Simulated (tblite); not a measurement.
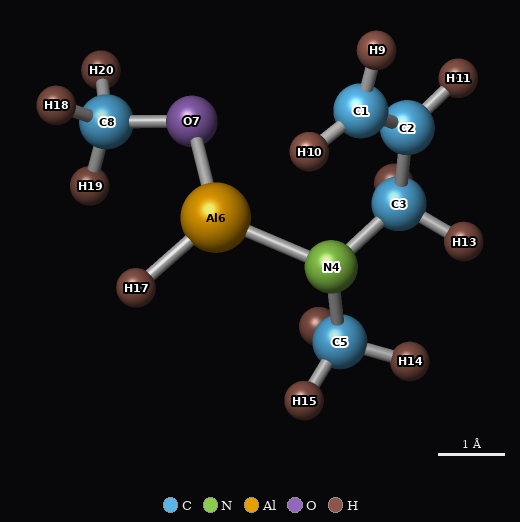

*The structure as given in the input (ball-and-stick view, seen at a tilt; atoms are numbered from 1 in the order of the input). Sticks mark near contacts.*

# Geometry relaxation of C₅H₁₂AlNO (part 1 of 3)

C₅H₁₂AlNO, computed with GFN2-xTB geometry optimisation, gas phase (tblite 0.8.0).

It belongs to a series of runs on one base structure; here: H on N replaced by allyl.

Output
```
step      E/eV     max force
  0    -676.74939    2.645
  1    -676.97846    1.878
  2    -677.11995    1.135
  3    -677.20316    0.885
  4    -677.27538    0.590
  5    -677.30551    0.447
  6    -677.34746    0.528
  7    -677.37796    0.743
  8    -677.42155    0.749
  9    -677.45691    0.559
 10    -677.49809    0.486
 11    -677.55391    0.756
 12    -677.63065    1.070
 13    -677.71717    1.082
 14    -677.79643    0.784
 15    -677.87206    0.527
 16    -677.91718    0.764
 17    -677.97162    0.969
 18    -678.02330    0.705
 19    -678.04724    0.401
 20    -678.06670    0.312
 21    -678.09454    0.386
 22    -678.11234    0.404
 23    -678.13589    0.349
 24    -678.14858    0.255
 25    -678.15544    0.190
 26    -678.16055    0.201
 27    -678.16682    0.198
 28    -678.17189    0.193
 29    -678.17625    0.207
 30    -678.18057    0.164
 31    -678.18532    0.238
 32    -678.18987    0.249
 33    -678.19411    0.208
 34    -678.19922    0.162
 35    -678.20664    0.182
 36    -678.21580    0.290
 37    -678.22342    0.281
 38    -678.22817    0.197
 39    -678.23111    0.120
 40    -678.23374    0.149
 41    -678.23673    0.182
 42    -678.23998    0.155
 43    -678.24316    0.115
 44    -678.24571    0.098
 45    -678.24748    0.105
 46    -678.24909    0.130
 47    -678.25066    0.097
 48    -678.25202    0.069
 49    -678.25299    0.067
 50    -678.25376    0.070
 51    -678.25454    0.078
 52    -678.25569    0.087
 53    -678.25734    0.091
 54    -678.25945    0.099
 55    -678.26179    0.116
 56    -678.26424    0.136
 57    -678.26687    0.132
 58    -678.26954    0.093
 59    -678.27193    0.124
 60    -678.27403    0.130
 61    -678.27596    0.099
 62    -678.27763    0.080
 63    -678.27903    0.101
 64    -678.28039    0.129
 65    -678.28212    0.136
 66    -678.28528    0.107
 67    -678.28803    0.137
 68    -678.29024    0.102
 69    -678.29183    0.098
 70    -678.29305    0.085
 71    -678.29410    0.069
 72    -678.29508    0.075
 73    -678.29595    0.068
 74    -678.29675    0.064
 75    -678.29758    0.066
 76    -678.29853    0.058
 77    -678.29923    0.056
 78    -678.29994    0.066
 79    -678.30073    0.072
 80    -678.30155    0.057
 81    -678.30228    0.069
 82    -678.30293    0.076
 83    -678.30356    0.072
 84    -678.30419    0.057
 85    -678.30475    0.037
 86    -678.30510    0.029
 87    -678.30527    0.026
 88    -678.30538    0.025
 89    -678.30551    0.027
 90    -678.30570    0.031
 91    -678.30593    0.032
 92    -678.30615    0.031
 93    -678.30634    0.030
 94    -678.30653    0.034
 95    -678.30675    0.034
 96    -678.30698    0.032
 97    -678.30716    0.029
 98    -678.30732    0.031
 99    -678.30748    0.026
100    -678.30766    0.036
101    -678.30783    0.031
102    -678.30794    0.024
103    -678.30801    0.021
104    -678.30807    0.018
105    -678.30815    0.019
106    -678.30825    0.028
107    -678.30835    0.025
108    -678.30843    0.021
109    -678.30853    0.024
110    -678.30867    0.032
111    -678.30883    0.031
112    -678.30897    0.022
113    -678.30905    0.023
114    -678.30912    0.020
115    -678.30920    0.026
116    -678.30931    0.030
117    -678.30941    0.027
118    -678.30949    0.021
119    -678.30958    0.021
120    -678.30972    0.032
121    -678.30990    0.038
122    -678.31009    0.031
123    -678.31021    0.023
124    -678.31030    0.019
125    -678.31040    0.022
126    -678.31050    0.028
127    -678.31058    0.028
128    -678.31064    0.022
129    -678.31070    0.021
130    -678.31081    0.028
131    -678.31097    0.034
132    -678.31119    0.042
133    -678.31141    0.040
134    -678.31160    0.032
135    -678.31175    0.032
136    -678.31186    0.027
137    -678.31193    0.017
138    -678.31197    0.012
139    -678.31199    0.009
```

Trajectory as extended XYZ (Å, eV, eV/Å), 24 of the 140 frames kept, from step=0 to step=139
```
20
Properties=species:S:1:pos:R:3:forces:R:3 step=0 energy=-676.74939
C    -1.7905    1.9709   -0.2162   -0.1440   1.4520  -0.4460
C    -1.8493    1.1417    0.7867   -0.0350  -0.1730   1.7340
C    -1.4432   -0.2791    0.8122   -0.8700  -1.0110   0.4020
N    -0.9365   -0.7917   -0.4454    1.4080  -0.3050   0.1720
C    -0.7227   -2.2494   -0.2500   -0.6740  -0.0050  -1.0590
Al    0.7084    0.0366   -0.9459    0.3030  -0.1250   1.2350
O     1.8160    0.8363    0.2988   -1.7300  -0.9080  -1.7830
C     3.1586    0.7700   -0.0499    1.2620   0.3830   0.0020
H    -2.1316    2.9943   -0.0356    0.2040  -0.3200  -0.3960
H    -1.4561    1.7375   -1.2114    0.0900  -0.2740  -0.2260
H    -2.2241    1.5492    1.7509    0.2410  -0.5340  -0.5800
H    -0.7565   -0.5169    1.6662   -0.2460   0.4480  -0.2890
H    -2.3720   -0.8953    1.0439    0.4760   0.5540  -0.0500
H    -1.6207   -2.6829    0.2192    0.0910   0.1270  -0.1180
H    -0.6268   -2.7560   -1.2414    0.2260   0.4920   0.6980
H     0.1181   -2.4900    0.3904    0.2450  -0.0930   0.0500
H     1.4735   -0.6567   -2.1883   -0.4000   0.5430   0.4930
H     3.4151    1.4682   -0.8900   -0.1650  -0.5760   0.4680
H     3.4639   -0.2612   -0.3193   -0.0060   0.4540  -0.0550
H     3.7713    1.0851    0.8220   -0.2750  -0.1310  -0.2530
20
Properties=species:S:1:pos:R:3:forces:R:3 step=6 energy=-677.34746
C    -1.7739    1.9932   -0.2073    0.0030   0.0460  -0.0360
C    -1.8306    1.1514    0.8068   -0.1040   0.0290   0.1440
C    -1.4628   -0.2898    0.8227   -0.1540  -0.1190   0.2740
N    -0.8394   -0.8050   -0.3750   -0.2320  -0.1310  -0.0660
C    -0.7234   -2.2560   -0.2623   -0.0380  -0.1030  -0.0530
Al    0.6951   -0.0290   -0.8880   -0.0130   0.3710   0.1010
O     1.7846    0.7635    0.1080   -0.2560  -0.0070   0.0920
C     3.1761    0.7762   -0.0534    0.3650   0.0290  -0.1350
H    -2.1101    3.0109   -0.0909    0.1030   0.0170  -0.0830
H    -1.4532    1.6967   -1.1956    0.1050  -0.1430  -0.0740
H    -2.2148    1.4975    1.7599    0.0310   0.0100   0.0170
H    -0.7924   -0.4617    1.6790   -0.0990   0.0730   0.3000
H    -2.3830   -0.8701    1.0355    0.0430   0.1220  -0.0520
H    -1.6353   -2.6636    0.1854   -0.0270  -0.0680  -0.1290
H    -0.5826   -2.7153   -1.2418    0.0580   0.1600   0.0140
H     0.1170   -2.5350    0.3751    0.0460  -0.2860   0.1380
H     1.3857   -0.5640   -2.1079   -0.0560  -0.1380  -0.5070
H     3.4256    1.4453   -0.8735    0.2380   0.1510  -0.0200
H     3.5038   -0.2254   -0.3304    0.2790  -0.0400   0.0210
H     3.7084    1.0909    0.8506   -0.2900   0.0270   0.0540
20
Properties=species:S:1:pos:R:3:forces:R:3 step=12 energy=-677.63065
C    -1.7283    1.9605   -0.2105    0.0920  -0.0480   0.0590
C    -1.8409    1.1636    0.8435   -0.0180   0.1700  -0.0290
C    -1.5014   -0.2944    0.9238   -0.1570   0.0160   0.1370
N    -0.8044   -0.8449   -0.2200    0.1530   0.0310   0.3960
C    -0.7161   -2.3031   -0.2386   -0.1560   0.0870  -0.1730
Al    0.6052    0.0329   -0.9208   -0.0400  -0.5100  -0.9400
O     1.8561    0.6968   -0.0972    0.2600   0.0390  -0.2820
C     3.2475    0.8036   -0.0826    0.2080   0.1720   0.2020
H    -1.9926    3.0182   -0.2186    0.1070  -0.4580   0.1400
H    -1.3883    1.5523   -1.1644    0.0070  -0.0250   0.0620
H    -2.2095    1.5043    1.8115   -0.0100   0.2660  -0.3300
H    -0.9380   -0.3754    1.8788   -0.0950  -0.3560  -0.2170
H    -2.4652   -0.8213    1.0503    0.1240  -0.0930   0.1080
H    -1.6821   -2.7387    0.0421    0.0260  -0.0070  -0.1060
H    -0.4771   -2.5820   -1.2679   -0.0350  -0.0780   0.1140
H     0.0562   -2.7535    0.4058   -0.1610   0.2820   0.0580
H     1.1475   -0.4989   -2.3150   -0.5590   0.2340   0.3230
H     3.6039    1.5155   -0.8366   -0.1140   0.0800   0.2370
H     3.7316   -0.1547   -0.3134   -0.1750   0.1080   0.2050
H     3.4909    1.1300    0.9266    0.5410   0.0900   0.0330
20
Properties=species:S:1:pos:R:3:forces:R:3 step=18 energy=-678.02330
C    -1.6258    1.8690   -0.2231   -0.0470  -0.1720  -0.0030
C    -1.8409    1.1633    0.8746    0.2780  -0.1870  -0.0100
C    -1.5508   -0.3055    1.0488    0.2170  -0.0840  -0.1330
N    -0.7202   -0.8579   -0.0122    0.0440   0.0870  -0.2530
C    -0.7377   -2.3042   -0.2258   -0.0140   0.0130   0.0900
Al    0.5590   -0.0442   -1.0300    0.3300   0.2400   0.5750
O     2.0003    0.5945   -0.4823    0.3360  -0.0130   0.2790
C     3.3313    0.8683   -0.0758   -0.2400  -0.0840  -0.0180
H    -1.8477    2.9221   -0.2860    0.0460  -0.0630  -0.0170
H    -1.2964    1.3764   -1.1375    0.0900   0.0530   0.0290
H    -2.2261    1.6410    1.7660   -0.0390   0.0120   0.0000
H    -1.1004   -0.4324    2.0541    0.0050  -0.0350  -0.1820
H    -2.5162   -0.8255    1.0809   -0.1220  -0.1410  -0.0480
H    -1.7407   -2.7500   -0.1562    0.0570   0.2530   0.0710
H    -0.3795   -2.4746   -1.2511    0.0410  -0.0210   0.2360
H    -0.0706   -2.8615    0.4610   -0.2520   0.2030  -0.0960
H     0.6787   -0.3685   -2.4979   -0.2560  -0.0320  -0.1220
H     3.7475    1.6674   -0.7075   -0.0580  -0.2630   0.1120
H     3.9187   -0.0576   -0.1861   -0.0480   0.3780  -0.0410
H     3.4125    1.1908    0.9830   -0.3670  -0.1440  -0.4690
20
Properties=species:S:1:pos:R:3:forces:R:3 step=24 energy=-678.14858
C    -1.5915    1.8202   -0.2306    0.1020   0.0180   0.0040
C    -1.7947    1.1363    0.8817   -0.1880   0.0090  -0.0680
C    -1.5419   -0.3311    1.0472    0.0120   0.0340  -0.0010
N    -0.7037   -0.8439   -0.0118    0.0310   0.0110  -0.0240
C    -0.7487   -2.2781   -0.2178   -0.0140  -0.0320   0.0190
Al    0.5900   -0.0427   -0.9862   -0.1180   0.1300  -0.1850
O     2.0608    0.5522   -0.5319   -0.0540  -0.0660   0.0160
C     3.3417    0.8782   -0.0825    0.0320   0.0070  -0.0360
H    -1.8038    2.8725   -0.3021    0.0080   0.0340  -0.0010
H    -1.2415    1.3366   -1.1352    0.0770  -0.0520  -0.0410
H    -2.2221    1.6399    1.7399    0.0620  -0.0750   0.0890
H    -1.1110   -0.4801    2.0524    0.0390  -0.0970  -0.0230
H    -2.5172   -0.8547    1.0491    0.0990   0.0540  -0.0530
H    -1.7763   -2.6555   -0.1807    0.0170   0.0020  -0.0320
H    -0.3355   -2.4677   -1.2121   -0.0230  -0.0850   0.0290
H    -0.1407   -2.8410    0.5007   -0.1050  -0.0290   0.1260
H     0.4672   -0.3123   -2.4839   -0.0040   0.0590   0.1150
H     3.7751    1.6780   -0.6862   -0.0940   0.1210  -0.0400
H     3.9937    0.0074   -0.1739    0.0310  -0.0500   0.1000
H     3.2951    1.1964    0.9609    0.0890   0.0070   0.0070
20
Properties=species:S:1:pos:R:3:forces:R:3 step=30 energy=-678.18057
C    -1.5610    1.8148   -0.2306    0.0100   0.0300   0.0160
C    -1.8024    1.1266    0.8735    0.1560   0.0260   0.0440
C    -1.5280   -0.3356    1.0287   -0.0590  -0.0170   0.0320
N    -0.6905   -0.8404   -0.0307   -0.1070  -0.0950   0.0090
C    -0.7563   -2.2761   -0.2052   -0.0490  -0.0780  -0.0230
Al    0.5675    0.0169   -1.0003   -0.0220  -0.1330  -0.0630
O     2.0633    0.5249   -0.5225    0.0010   0.0500  -0.0080
C     3.3418    0.8828   -0.0870   -0.0120   0.0340   0.0660
H    -1.7823    2.8664   -0.3120    0.0440  -0.0180   0.0020
H    -1.2008    1.3207   -1.1327   -0.0070   0.0190   0.0660
H    -2.2073    1.6115    1.7549   -0.0240  -0.0080  -0.0750
H    -1.0970   -0.5152    2.0295    0.0080   0.0320  -0.0180
H    -2.5006   -0.8590    1.0216    0.0120  -0.0130  -0.0350
H    -1.7927   -2.6336   -0.1940   -0.0200   0.0490  -0.0430
H    -0.3253   -2.5060   -1.1818    0.0620  -0.0650   0.0690
H    -0.2049   -2.8377    0.5591    0.0010   0.0230   0.0450
H     0.4140   -0.2801   -2.4812    0.0280   0.1180  -0.0300
H     3.7425    1.6978   -0.6952   -0.0350  -0.0010  -0.0300
H     4.0183    0.0267   -0.1520   -0.0250  -0.0110  -0.0580
H     3.2965    1.2055    0.9550    0.0380   0.0570   0.0340
20
Properties=species:S:1:pos:R:3:forces:R:3 step=36 energy=-678.21580
C    -1.5006    1.8157   -0.2147    0.0050  -0.0270  -0.0410
C    -1.7508    1.1182    0.8800   -0.1160  -0.0440  -0.0820
C    -1.5159   -0.3532    1.0042    0.0850   0.0390  -0.0990
N    -0.7048   -0.8705   -0.0758    0.1000   0.0370   0.0210
C    -0.7901   -2.3126   -0.1829    0.0860   0.0790   0.0310
Al    0.5606    0.0075   -1.0340    0.0260  -0.0220   0.2880
O     2.0410    0.5206   -0.4895   -0.0690   0.0090   0.0340
C     3.3241    0.9083   -0.0812   -0.0480  -0.0010  -0.0650
H    -1.7212    2.8654   -0.3088    0.0660   0.0050   0.0610
H    -1.1389    1.3103   -1.1066    0.0530   0.0350  -0.0260
H    -2.2002    1.5885    1.7441    0.0470   0.0210   0.0700
H    -1.0743   -0.5556    1.9957   -0.0260  -0.0310  -0.0300
H    -2.4938   -0.8635    0.9816   -0.0450   0.0660   0.0820
H    -1.8413   -2.6153   -0.2438    0.0350  -0.1600  -0.0170
H    -0.2711   -2.6165   -1.0936   -0.0330  -0.0160   0.0160
H    -0.3136   -2.8226    0.6660   -0.1320  -0.0480  -0.0140
H     0.3720   -0.1485   -2.5223    0.0460   0.0310  -0.1310
H     3.6785    1.7212   -0.7185    0.0610   0.0080  -0.0110
H     4.0120    0.0613   -0.1608   -0.0220   0.0380  -0.0420
H     3.3232    1.2522    0.9578   -0.1180  -0.0190  -0.0460
20
Properties=species:S:1:pos:R:3:forces:R:3 step=42 energy=-678.23998
C    -1.4607    1.8183   -0.2137    0.0480   0.0040   0.0240
C    -1.7374    1.1121    0.8675    0.0530  -0.0270   0.0310
C    -1.5121   -0.3581    0.9826   -0.0110  -0.0790   0.0240
N    -0.7016   -0.9020   -0.0825   -0.0050  -0.0050  -0.0790
C    -0.8047   -2.3441   -0.1629   -0.0390  -0.0400   0.0020
Al    0.5484    0.0006   -1.0238    0.0480   0.0790  -0.1240
O     2.0163    0.5267   -0.4708   -0.0170   0.0140  -0.0400
C     3.3006    0.9302   -0.0924   -0.0040   0.0070  -0.0360
H    -1.6516    2.8740   -0.2907    0.0270   0.0260   0.0200
H    -1.0803    1.3173   -1.0992    0.0090   0.0360  -0.0600
H    -2.1726    1.5665    1.7491    0.0070   0.0640  -0.0350
H    -1.0711   -0.5743    1.9681   -0.0160   0.0160   0.0980
H    -2.5012   -0.8426    0.9755   -0.0790  -0.0520  -0.0020
H    -1.8480   -2.6534   -0.2917   -0.0620  -0.0180  -0.0290
H    -0.2361   -2.6870   -1.0283    0.0370   0.0140   0.0510
H    -0.4197   -2.8417    0.7359    0.0360  -0.0360  -0.0030
H     0.3832   -0.0418   -2.5445    0.0280  -0.0310   0.1490
H     3.6473    1.7390   -0.7410   -0.0230   0.0220   0.0140
H     3.9972    0.0918   -0.1843   -0.0240   0.0110   0.0250
H     3.2992    1.2793    0.9441   -0.0110  -0.0060  -0.0300
20
Properties=species:S:1:pos:R:3:forces:R:3 step=48 energy=-678.25202
C    -1.4139    1.8143   -0.2091    0.0400   0.0070  -0.0010
C    -1.7123    1.1005    0.8631    0.0000   0.0360  -0.0150
C    -1.5187   -0.3755    0.9818   -0.0450   0.0390   0.0320
N    -0.7071   -0.9263   -0.0829   -0.0310  -0.0120   0.0610
C    -0.8208   -2.3700   -0.1524    0.0070  -0.0260  -0.0200
Al    0.5332    0.0113   -1.0188   -0.0390  -0.0390  -0.0060
O     2.0100    0.5369   -0.4995   -0.0120   0.0240   0.0000
C     3.2855    0.9492   -0.1084    0.0040   0.0240   0.0270
H    -1.5880    2.8753   -0.2684    0.0310   0.0030   0.0360
H    -1.0420    1.3346   -1.1104   -0.0060  -0.0160  -0.0100
H    -2.1467    1.5779    1.7339    0.0210  -0.0250   0.0030
H    -1.0906   -0.5853    1.9788   -0.0190  -0.0310  -0.0410
H    -2.5189   -0.8456    0.9730    0.0380   0.0030  -0.0260
H    -1.8583   -2.6806   -0.3370    0.0230   0.0420  -0.0060
H    -0.2018   -2.7208   -0.9767    0.0150  -0.0260  -0.0390
H    -0.4821   -2.8665    0.7666   -0.0020   0.0290   0.0100
H     0.3803    0.0042   -2.5308   -0.0140  -0.0610   0.0060
H     3.6301    1.7662   -0.7473   -0.0040  -0.0070  -0.0100
H     3.9897    0.1164   -0.1863   -0.0100   0.0110  -0.0250
H     3.2672    1.2943    0.9278    0.0040   0.0250   0.0230
20
Properties=species:S:1:pos:R:3:forces:R:3 step=54 energy=-678.25945
C    -1.3607    1.8157   -0.2039   -0.0720  -0.0100   0.0330
C    -1.6909    1.0980    0.8582    0.0090  -0.0720   0.0330
C    -1.5327   -0.3839    0.9771    0.0410  -0.0260  -0.0550
N    -0.7111   -0.9407   -0.0784    0.0240   0.0270  -0.0440
C    -0.8247   -2.3852   -0.1516   -0.0200   0.0620   0.0330
Al    0.5192    0.0077   -1.0142    0.0240  -0.0170   0.0320
O     1.9875    0.5644   -0.4984   -0.0100   0.0010   0.0240
C     3.2653    0.9745   -0.1103    0.0200   0.0130  -0.0260
H    -1.5158    2.8825   -0.2274    0.0730  -0.0350  -0.0550
H    -1.0221    1.3434   -1.1252   -0.0040   0.0340   0.0930
H    -2.1154    1.5833    1.7305    0.0470  -0.0320  -0.0100
H    -1.1161   -0.6141    1.9744   -0.0330   0.0360  -0.0100
H    -2.5337   -0.8498    0.9543   -0.0090   0.0660  -0.0370
H    -1.8577   -2.6818   -0.3700   -0.0200  -0.0340   0.0020
H    -0.1824   -2.7544   -0.9522   -0.0060   0.0600   0.0310
H    -0.5237   -2.8641    0.7886    0.0040  -0.0570  -0.0120
H     0.3711   -0.0333   -2.5238   -0.0090  -0.0510  -0.0350
H     3.6129    1.7837   -0.7566   -0.0320   0.0610   0.0040
H     3.9696    0.1432   -0.2009   -0.0220  -0.0230   0.0380
H     3.2563    1.3217    0.9269   -0.0050  -0.0030  -0.0390
20
Properties=species:S:1:pos:R:3:forces:R:3 step=60 energy=-678.27403
C    -1.2937    1.8148   -0.1804    0.0630  -0.0030  -0.0150
C    -1.6512    1.0867    0.8639    0.0250   0.0740   0.0300
C    -1.5570   -0.3976    0.9599    0.0030   0.0110  -0.0050
N    -0.7127   -0.9615   -0.0672   -0.0040  -0.0080  -0.0290
C    -0.8348   -2.4026   -0.1459    0.0180  -0.0110  -0.0060
Al    0.5078   -0.0148   -1.0125    0.0450  -0.0050   0.0100
O     1.9463    0.6191   -0.4963    0.0310  -0.0330  -0.0230
C     3.2318    1.0277   -0.1227   -0.0630  -0.0150  -0.0090
H    -1.3492    2.8893   -0.1789   -0.0560   0.0300  -0.0010
H    -0.9916    1.3556   -1.1166    0.0430  -0.0760  -0.0370
H    -2.0359    1.5740    1.7478   -0.0190   0.0440   0.1210
H    -1.1896   -0.6462    1.9702   -0.0050  -0.0390   0.0290
H    -2.5725   -0.8204    0.8934   -0.0580  -0.0060  -0.0470
H    -1.8557   -2.6973   -0.4229    0.0190  -0.0110   0.0340
H    -0.1498   -2.7631   -0.9142   -0.0220  -0.0030   0.0130
H    -0.5817   -2.8921    0.8056   -0.0190   0.0090  -0.0540
H     0.3539   -0.1625   -2.5183    0.0350   0.0010  -0.0020
H     3.5749    1.8412   -0.7684   -0.0340  -0.0270   0.0000
H     3.9244    0.1858   -0.2134    0.0070   0.0650   0.0050
H     3.2313    1.3746    0.9141   -0.0090   0.0030  -0.0150
20
Properties=species:S:1:pos:R:3:forces:R:3 step=66 energy=-678.28528
C    -1.2259    1.8104   -0.1566   -0.0240   0.0050   0.0220
C    -1.6068    1.0947    0.8901   -0.0200   0.0010  -0.0370
C    -1.5742   -0.3993    0.9488   -0.0390   0.0320   0.0530
N    -0.7160   -0.9733   -0.0629   -0.0240  -0.0440   0.0660
C    -0.8456   -2.4138   -0.1394   -0.0250  -0.0950  -0.0430
Al    0.5066   -0.0410   -1.0166   -0.0130  -0.0160  -0.0510
O     1.9348    0.6183   -0.5141   -0.0100  -0.0400  -0.0030
C     3.2018    1.0642   -0.1344    0.0260   0.0090  -0.0020
H    -1.2582    2.8887   -0.1702    0.0010  -0.0760   0.0230
H    -0.9406    1.3246   -1.0904   -0.0120   0.0300   0.0680
H    -1.9766    1.5768    1.7898    0.0530   0.0000  -0.0830
H    -1.2518   -0.6872    1.9664   -0.0490  -0.0560  -0.0500
H    -2.6059   -0.7814    0.8256    0.0660   0.0610   0.0250
H    -1.8539   -2.7127   -0.4567   -0.0020   0.0500   0.0010
H    -0.1310   -2.7816   -0.8760   -0.0170  -0.0010  -0.0160
H    -0.6425   -2.9159    0.8170    0.0410   0.0950   0.0060
H     0.3446   -0.2037   -2.5234    0.0500   0.0000   0.0320
H     3.5261    1.8807   -0.7837   -0.0190   0.0300  -0.0180
H     3.9205    0.2462   -0.2163    0.0450  -0.0060  -0.0010
H     3.1895    1.4159    0.9000   -0.0290   0.0210   0.0070
```

The GFN2-xTB geometry optimisation behind this (20 atoms in its input) took 1.9 s on one thread of Arm Neoverse N1, with a peak memory of 0.18 GiB. The host was shared with other jobs, which can slow a run.
